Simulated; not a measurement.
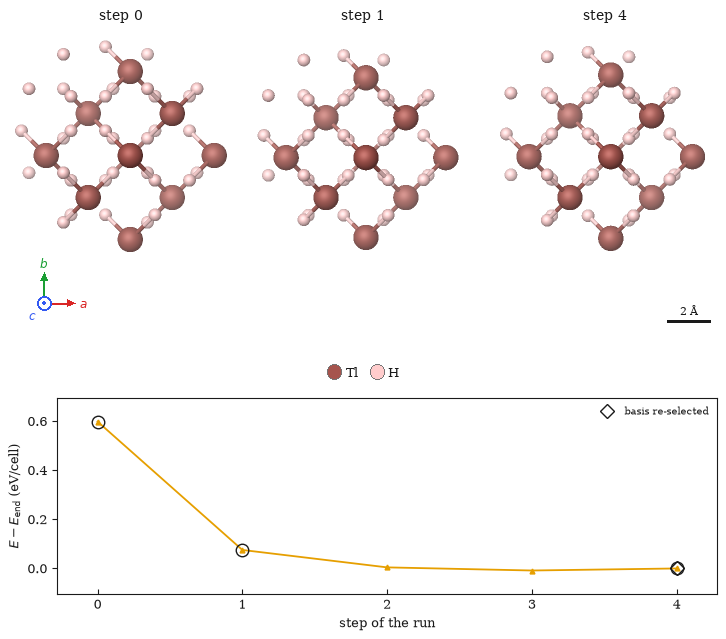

Frames of a relaxation of a crystal of TlH4 (a generated structure, set up in Fd-3m) (coarse preliminary run), marked on the history of the run. Style: ball-and-stick. Shown: the atoms within 5.0 Å of the atom that moves most (axes of the conventional cell (4 times the calculation's cell)), along the c axis. Lengths and directions refer to the drawn axes.

Computed with an electronic-structure code, DFT PBE, scalar-relativistic, plane waves, PAW. (plane-wave cutoff 420 eV; k-point mesh 4 × 4 × 4; occupations gaussian; smearing width 0.1 eV; no spin polarisation; cell and atoms relaxed; force threshold 0.04 eV/Å; at most 70 steps)

Describe the path.

Answer. The largest moves relative to the cell, 0.11 Å, are those of H atoms. Tl stays in place. The volume changes by −8.0 %, with a = b = c 7.911 → 7.695 Å (−2.7 %). Among the contacts that change: H–Tl 2.021 → 1.851 Å. The space group stays Fd-3m (No. 227). The energy falls by 0.598 eV per cell of the calculation in 3 accepted moves (4 points after the start). The largest force component goes from 0.37 to 0.016 eV/Å. Pressure: −6.71 GPa at the start and 0.06 GPa at the end. The SCF was repeated once at an unchanged geometry on a basis and grid sized afresh for the cell, which shifted the energy by 8.3 meV per cell of the calculation at most. Cost: 19 s on 1 thread of Intel(R) Xeon(R) Processor @ 2.70GHz, with other jobs on the host, peak memory 0.38 GiB. Energy changes below include the shifts from bases selected anew. From step 0 to 1: H atoms move most (0.11 Å), volume −14.2 %, energy −0.523 eV per cell of the calculation. From step 1 to 4: volume +7.2 %, energy −75.4 meV per cell of the calculation.

```
step  E − E(0), meV/atom  largest force component, eV/Å  pressure, GPa  volume, Å³/atom                      note
   0                0.00                         0.3713          -6.71           12.379                          
   1              -52.31                         0.1767           3.93           10.625                          
   2              -59.41                         0.0747          -0.82           11.378                          
   3              -60.68                         0.0158           0.11           11.391                          
   4              -59.85                         0.0157           0.06           11.391  same geometry, new basis
```
